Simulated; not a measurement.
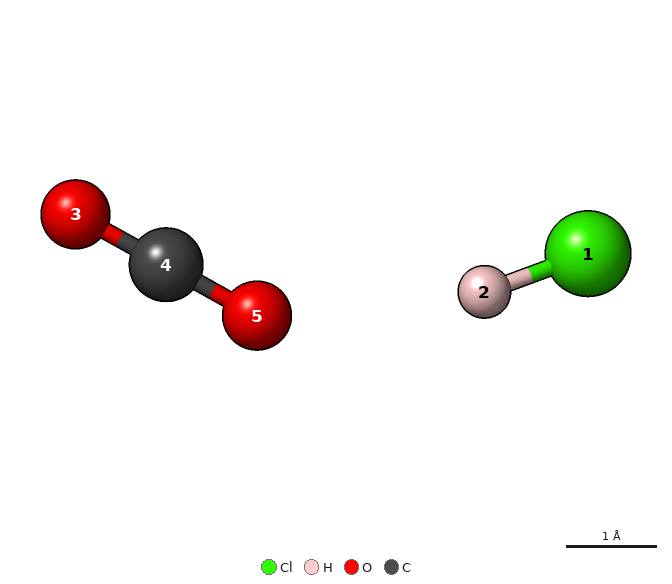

Figure made from data computed with an electronic-structure code.

Numbered structure. Geometry: a pair of rigid molecules at a changed separation.

Give the bond lengths.

```tsv
bond	length (Å)	order
Cl1–H2	1.282	single
O3–C4	1.154	double
C4–O5	1.159	double
```

The PBE-D4/def2-TZVPPD run behind this (5 atoms in its input) took 1.7 s of wall time on 2 threads of Arm Neoverse V1. The host was shared, and the program was a development build.
